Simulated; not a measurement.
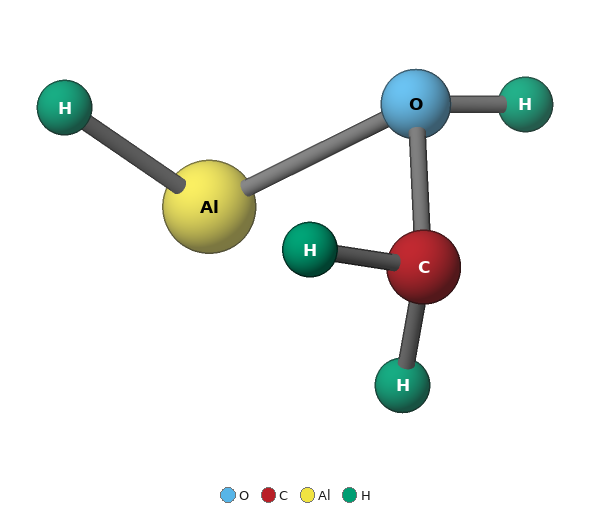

The species has charge −1 and is a spin singlet. Computed geometry: PBE0-D4/def2-TZVPD optimisation. No frequency run is at hand to confirm it as a minimum. Level of theory: RKS PBE0-D4/def2-TZVPD.

Question: What is the dispersion correction?

Answer: −11.5 kJ/mol.

The PBE0-D4/def2-TZVPD run behind this (7 atoms in its input) took 82 s of wall time on 2 threads of Arm Neoverse V2. The host was shared, so the time is rough. The program was a development build.
